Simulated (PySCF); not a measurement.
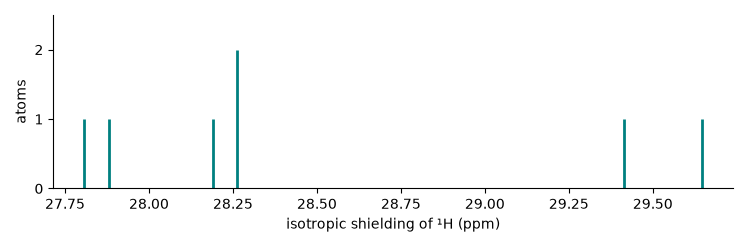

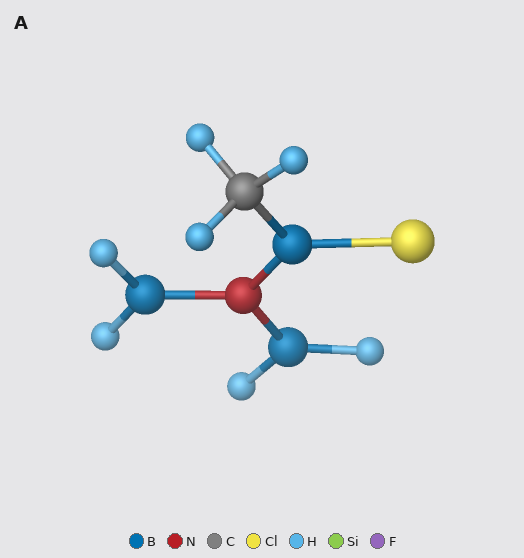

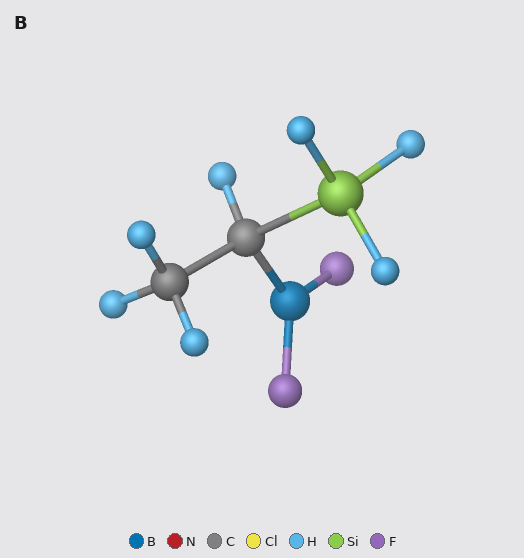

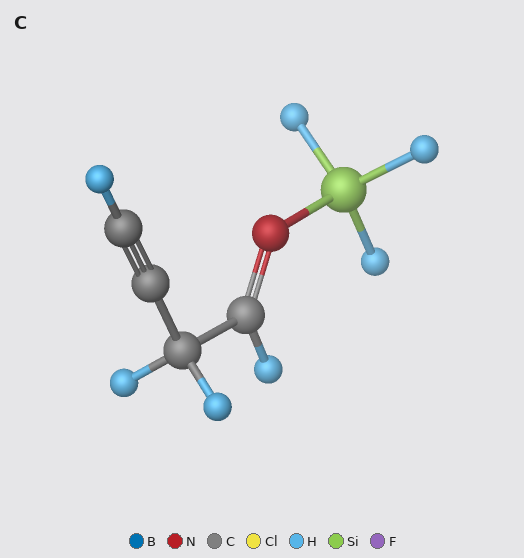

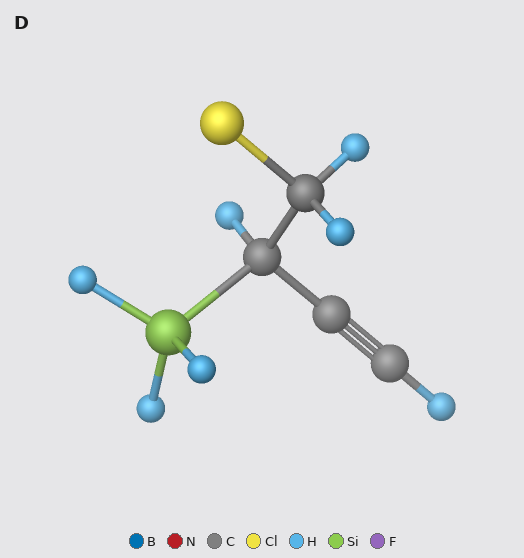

The sticks are computed shieldings of one of the molecules, for one fixed geometry (PBE0-D3(BJ)/def2-SVP) without averaging over rotations. Low shielding means a high chemical shift. Method: GIAO WP04/pcSseg-1 NMR shielding, non-relativistic, gas phase (PySCF 2.14.0).

**Match the spectrum to a structure.**

D, `C#C[C@@H]([SiH3])CCl`. Its 7 H atoms give lines at 27.81, 27.88, 28.19, 28.26 (2 atoms), 29.41, 29.65 ppm.

Cost: 4 timed runs behind this (WP04/pcSseg-1 NMR shielding; inputs of 13 atoms) needed 11 to 21 s of wall time each, on one thread of Arm Neoverse V1. The hosts were shared with other jobs, which can slow a run.
